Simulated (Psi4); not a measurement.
## Run report: C$_{2}$H$_{6}$ClOSi (charge +1), interaction calculation (part 1 of 2)

- system: C$_{2}$H$_{6}$ClOSi, charge +1, SMILES CC#[O+].[SiH3]Cl
- method: r2SCAN-3c/def2-mTZVPP, RKS (Psi4 1.11)

The geometry comes from this level: GFN2-xTB.

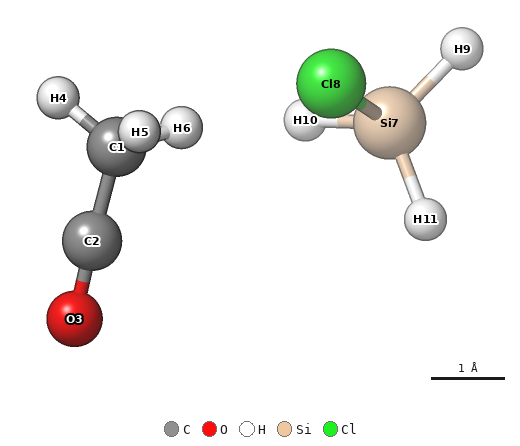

**Figure 1.** The structure as given in the input (ball-and-stick view, seen at a tilt; atoms are numbered from 1 in the order of the input). Bond lengths as drawn: Cl–Si 2.06 Å, C–C 1.36 Å, C–H 1.09 to 1.15 Å, C–O 1.12 Å and H–Si 1.45 to 1.46 Å.

Results in brief:

| quantity | value |
| --- | --- |
| outcome | converged |
| basis functions | 146 |
| hardware | 1 thread of AMD EPYC (Zen 3), 24 GiB of memory available, shared host |
| wall time | 37 s |
| peak memory | 1.1 GiB |

Input file (calc.inp):
```
memory 1600 MB

molecule {
  1 1
  C     -1.283580    -1.657730     0.090410
  C     -0.467840    -2.273730     0.982940
  O      0.237470    -2.739830     1.721890
  H     -1.289980    -2.161910    -0.880230
  H     -2.309430    -1.570120     0.461070
  H     -0.920230    -0.582720    -0.098780
  --
  0 1
  Si     1.769920     2.995840    -0.600620
  Cl     0.009320     1.927400    -0.572330
  H      1.365360     4.255390    -1.198530
  H      2.619080     2.139340    -1.414620
  H      2.116910     3.031110     0.811680
  symmetry c1
  no_reorient
  no_com
}


energy("r2scan-3c", bsse_type='nocp')
print_variables()
```

Launch command:
```bash
psi4 -i calc.inp -o calc.out -n 1
```

Log:
```
Psi4 1.11 release

  //>>>>>>>>>>>>>>>>>>>>>>>>>>>>>>>>>>>//
  //   ManyBody Setup: N-Body Levels 2 //
  //<<<<<<<<<<<<<<<<<<<<<<<<<<<<<<<<<<<//

    Model chemistry "(auto)" (§A):          3
        Number of 1-body computations:      2 (nocp: 2, cp: 0, vmfc_compute: 0)
        Number of 2-body computations:      1 (nocp: 1, cp: 0, vmfc_compute: 0)

    -----------------------------------------------------------------------
                               Psi4 1.11 release

    h
    h
    h

    -----------------------------------------------------------------------

    Memory:     1.5 GiB
    Threads:    1
                ecpint, einsums, f̶o̶r̶t̶e̶, gauxc, gcp, g̶d̶m̶a̶, geometric, g̶p̶u̶_̶d̶f̶c̶c̶,
                i̶n̶t̶e̶g̶r̶a̶t̶o̶r̶x̶x̶, i̶p̶i̶, libefp, m̶d̶i̶, m̶p̶2̶d̶, m̶r̶c̶c̶, ooo,
                o̶p̶e̶n̶f̶e̶r̶m̶i̶o̶n̶p̶s̶i̶4̶, pcmsolver, p̶s̶i̶4̶f̶o̶c̶k̶c̶i̶, p̶s̶i̶x̶a̶s̶,
                p̶y̶e̶i̶n̶s̶u̶m̶s̶, r̶e̶s̶p̶, s̶i̶m̶i̶n̶t̶, s̶n̶s̶m̶p̶2̶,
                v̶2̶r̶d̶m̶_̶c̶a̶s̶s̶c̶f̶

   => Loading Basis Set <=

    Name: DEF2-MTZVPP
    Role: ORBITAL
    Keyword: BASIS

   => R2SCAN3C: Empirical Dispersion <=

        a1 =       0.420000
        a2 =       5.650000
       alp =      16.000000
        s6 =       1.000000
        s8 =       0.000000
        s9 =       2.000000
        ga =       2.000000
        gc =       1.000000
        wf =       6.000000

         ---------------------------------------------------------
                                   SCF
                              RKS Reference
                        1 Threads,   1525 MiB Core
         ---------------------------------------------------------

  ==> Geometry <==

    Molecular point group: c1
    Full point group: C1

    Geometry (in Bohr), charge = 1, multiplicity = 1:

       Center              X                  Y                   Z               Mass
    ------------   -----------------  -----------------  -----------------  -----------------
         C           -2.425614660115    -3.132655689955     0.170850139003    12.000000000000
         C           -0.884089470534    -4.296726983237     1.857487397757    12.000000000000
         O            0.448753263013    -5.177528330313     3.253900518165    15.994914619570
         H           -2.437708907318    -4.085417807888    -1.663393627412     1.007825032230
         H           -4.364190205916    -2.967096784104     0.871296024665     1.007825032230
         H           -1.738982672430    -1.101181207827    -0.186667146673     1.007825032230

  Running in c1 symmetry.

  Rotational constants: A =      0.45001  B =      0.06062  C =      0.05397 [cm^-1]
  Rotational constants: A =  13490.88967  B =   1817.29167  C =   1618.05495 [MHz]
  Nuclear repulsion =   65.155013671776487

  Charge       = 1
  Multiplicity = 1
  Electrons    = 22
  Nalpha       = 11
  Nbeta        = 11

  ==> Algorithm <==

  SCF Algorithm Type is DF.
  DIIS enabled.
  MOM disabled.
  Fractional occupation disabled.
  Guess Type is SAD.
  Energy threshold   = 1.00e-06
  Density threshold  = 1.00e-06
  Integral threshold = 1.00e-12

  ==> Primary Basis <==

  Basis Set: DEF2-MTZVPP
    Blend: DEF2-MTZVPP
    Number of shells: 37
    Number of basis functions: 77
    Number of Cartesian functions: 81
    Spherical Harmonics?: true
    Max angular momentum: 2

  ==> DFT Potential <==

   => LibXC <=

    Version 7.1.2

   => Composite Functional: R2SCAN3C <=

    Deriv               =              1
    GGA                 =           TRUE
    Meta                =           TRUE

    Exchange Hybrid     =          FALSE
    MP2 Hybrid          =          FALSE

   => Exchange Functionals <=

    1.0000   XC_MGGA_X_R2SCAN

   => Correlation Functionals <=

    1.0000   XC_MGGA_C_R2SCAN

   => LibXC Density Thresholds  <==

    XC_MGGA_C_R2SCAN:  1.00E-15
    XC_MGGA_X_R2SCAN:  1.00E-11

   => Molecular Quadrature <=

    Radial Scheme          =       TREUTLER
    Pruning Scheme         =           NONE
    Nuclear Scheme         =       TREUTLER

    Blocking Scheme        =         OCTREE
    BS radius alpha        =              1
    Pruning alpha          =              1
    Radial Points          =             75
    Spherical Points       =            302
    Total Points           =         130361
    Total Blocks           =           1042
    Max Points             =            256
    Max Functions          =             76
    Weights Tolerance      =       1.00E-15

   => Loading Basis Set <=

    Name: (DEF2-MTZVPP AUX)
    Role: JKFIT
    Keyword: DF_BASIS_SCF

  ==> Integral Setup <==

  DFHelper Memory: AOs need 0.014 GiB; user supplied 0.496 GiB.
  SCF_SUBTYPE=INCORE selected. In-core MEM_DF algorithm will be used.
  Using in-core AOs.

  ==> MemDFJK: Density-Fitted J/K Matrices <==

    J tasked:                   Yes
    K tasked:                    No
    wK tasked:                   No
    Memory [MiB]:               507
    Algorithm:                 Core
    Schwarz Cutoff:           1E-12
    Mask sparsity (%):       0.6072
    Fitting Condition:        1E-10

   => Auxiliary Basis Set <=

  Basis Set: (DEF2-MTZVPP AUX)
    Blend: DEF2-UNIVERSAL-JKFIT
    Number of shells: 93
    Number of basis functions: 281
    Number of Cartesian functions: 331
    Spherical Harmonics?: true
    Max angular momentum: 4

  Cached 100.0% of DFT collocation blocks in 0.622 [GiB].

  Minimum eigenvalue in the overlap matrix is 2.5919619250E-04.
  Reciprocal condition number of the overlap matrix is 4.0509075474E-05.
    Using symmetric orthogonalization.

  ==> Pre-Iterations <==

  SCF Guess: Superposition of Atomic Densities via on-the-fly atomic UHF (no occupation information).

   -------------------------
    Irrep   Nso     Nmo
   -------------------------
     A         77      77
   -------------------------
    Total      77      77
   -------------------------

  ==> Iterations <==

                           Total Energy        Delta E     RMS |[F,P]|

   @DF-RKS iter SAD:  -152.76551332382348   -1.52766e+02   0.00000e+00
   @DF-RKS iter   1:  -152.74011795758494    2.53954e-02   7.81482e-03 ADIIS/DIIS
   @DF-RKS iter   2:  -152.67714726435969    6.29707e-02   9.11377e-03 ADIIS/DIIS
   @DF-RKS iter   3:  -152.85142154476196   -1.74274e-01   3.94412e-03 ADIIS/DIIS
   @DF-RKS iter   4:  -152.88568458858373   -3.42630e-02   8.56186e-04 ADIIS/DIIS
   @DF-RKS iter   5:  -152.88736094147723   -1.67635e-03   1.35801e-04 ADIIS/DIIS
   @DF-RKS iter   6:  -152.88741253920045   -5.15977e-05   4.25607e-05 DIIS
   @DF-RKS iter   7:  -152.88741877412212   -6.23492e-06   4.17816e-06 DIIS
   @DF-RKS iter   8:  -152.88741881628889   -4.21668e-08   6.36844e-07 DIIS
  Energy and wave function converged.

  ==> Post-Iterations <==

   Electrons on quadrature grid:
      Ntotal   =   22.0000020240 ; deviation = 2.024e-06

    Orbital Energies [Eh]
    ---------------------

    Doubly Occupied:

       1A    -19.343337     2A    -10.480150     3A    -10.348708
       4A     -1.413323     5A     -1.063924     6A     -0.803549
       7A     -0.750201     8A     -0.748295     9A     -0.744884
      10A     -0.660448    11A     -0.650900

    Virtual:

      12A     -0.339910    13A     -0.339394    14A     -0.176745
      15A     -0.090697    16A     -0.065422    17A     -0.047447
      18A     -0.046040    19A     -0.006055    20A     -0.004743
      21A      0.050041    22A      0.053366    23A      0.073515
      24A      0.155686    25A      0.229692    26A      0.255392
      27A      0.257535    28A      0.349441    29A      0.364215
      30A      0.368630    31A      0.481745    32A      0.485763
      33A      0.522618    34A      0.619100    35A      0.738520
      36A      0.761509    37A      0.770461    38A      0.894239
      39A      1.023381    40A      1.028817    41A      1.055017
      42A      1.060410    43A      1.062127    44A      1.095673
      45A      1.395018    46A      1.418539    47A      1.431667
      48A      1.435443    49A      1.477085    50A      1.550784
      51A      1.552825    52A      1.588721    53A      1.773429
      54A      1.922965    55A      1.997218    56A      2.112685
      57A      2.146672    58A      2.233497    59A      2.335786
      60A      2.356437    61A      2.373858    62A      2.447834
      63A      2.470200    64A      2.487013    65A      2.530250
      66A      2.532683    67A      2.827535    68A      2.899815
      69A      3.165432    70A      3.177725    71A      3.249640
      72A      3.288334    73A      3.460063    74A      4.281741
      75A     21.353053    76A     22.108197    77A     43.224887

    Final Occupation by Irrep:
              A
    DOCC [    11 ]
    NA   [    11 ]
    NB   [    11 ]

  @DF-RKS Final Energy:  -152.88741881628889

   => Energetics <=

    Nuclear Repulsion Energy =             65.1550136717764872
    One-Electron Energy =                -328.9667992913635999
    Two-Electron Energy =                 131.0445421635914443
    DFT Exchange-Correlation Energy =     -20.1218312512042417
    Empirical Dispersion Energy =           0.0016558909110191
    VV10 Nonlocal Energy =                  0.0000000000000000
    Total Energy =                       -152.8874188162888856

Computation Completed

Properties will be evaluated at   0.000000,   0.000000,   0.000000 [a0]

Properties computed using the SCF density matrix

 Multipole Moments:

 ------------------------------------------------------------------------------------
     Multipole            Electronic (a.u.)      Nuclear  (a.u.)        Total (a.u.)
 ------------------------------------------------------------------------------------

 L = 1.  Multiply by 2.5417464519 to convert [e a0] to [Debye]
 Dipole X            :         22.9744633          -24.8090805           -1.8346172
 Dipole Y            :         90.6321415          -94.1502185           -3.5180770
 Dipole Z            :        -36.4275155           37.2224646            0.7949491
 Magnitude           :                                                    4.0465578

 ------------------------------------------------------------------------------------

	total time  =          8 seconds =       0.13 minutes

    Psi4 run time: 0:00:07.41

    -----------------------------------------------------------------------
                               Psi4 1.11 release

    h
    h
    h

    -----------------------------------------------------------------------

    Memory:     1.5 GiB
    Threads:    1
                ecpint, einsums, f̶o̶r̶t̶e̶, gauxc, gcp, g̶d̶m̶a̶, geometric, g̶p̶u̶_̶d̶f̶c̶c̶,
                i̶n̶t̶e̶g̶r̶a̶t̶o̶r̶x̶x̶, i̶p̶i̶, libefp, m̶d̶i̶, m̶p̶2̶d̶, m̶r̶c̶c̶, ooo,
                o̶p̶e̶n̶f̶e̶r̶m̶i̶o̶n̶p̶s̶i̶4̶, pcmsolver, p̶s̶i̶4̶f̶o̶c̶k̶c̶i̶, p̶s̶i̶x̶a̶s̶,
                p̶y̶e̶i̶n̶s̶u̶m̶s̶, r̶e̶s̶p̶, s̶i̶m̶i̶n̶t̶, s̶n̶s̶m̶p̶2̶,
                v̶2̶r̶d̶m̶_̶c̶a̶s̶s̶c̶f̶

  ==> Geometry <==

    Molecular point group: c1
    Full point group: C1

    Geometry (in Bohr), charge = 0, multiplicity = 1:

       Center              X                  Y                   Z               Mass
    ------------   -----------------  -----------------  -----------------  -----------------
         SI           3.344664063970     5.661317115692    -1.135007305473    27.976926534650
         CL           0.017612247489     3.642258134207    -1.081546953383    34.968852682000
         H            2.580156462655     8.041521657012    -2.264893453145     1.007825032230
         H            4.949343900664     4.042766689237    -2.673244371595     1.007825032230
         H            4.000380132243     5.727967756136     1.533852901512     1.007825032230

  Running in c1 symmetry.

  Rotational constants: A =      0.50633  B =      0.03309  C =      0.03141 [cm^-1]
  Rotational constants: A =  15179.37959  B =    991.94637  C =    941.60159 [MHz]
  Nuclear repulsion =   86.872155099984894

  Charge       = 0
  Multiplicity = 1
  Electrons    = 34
  Nalpha       = 17
  Nbeta        = 17

  ==> Primary Basis <==

  Basis Set: DEF2-MTZVPP
    Blend: DEF2-MTZVPP
    Number of shells: 31
    Number of basis functions: 69
    Number of Cartesian functions: 73
    Spherical Harmonics?: true
    Max angular momentum: 2

   => Molecular Quadrature <=

    Radial Scheme          =       TREUTLER
    Pruning Scheme         =           NONE
    Nuclear Scheme         =       TREUTLER

    Blocking Scheme        =         OCTREE
    BS radius alpha        =              1
    Pruning alpha          =              1
    Radial Points          =             75
    Spherical Points       =            302
    Total Points           =         108355
    Total Blocks           =            865
    Max Points             =            256
    Max Functions          =             69
    Weights Tolerance      =       1.00E-15

  ==> Integral Setup <==

  DFHelper Memory: AOs need 0.013 GiB; user supplied 0.652 GiB.
  SCF_SUBTYPE=INCORE selected. In-core MEM_DF algorithm will be used.
  Using in-core AOs.

  ==> MemDFJK: Density-Fitted J/K Matrices <==
```
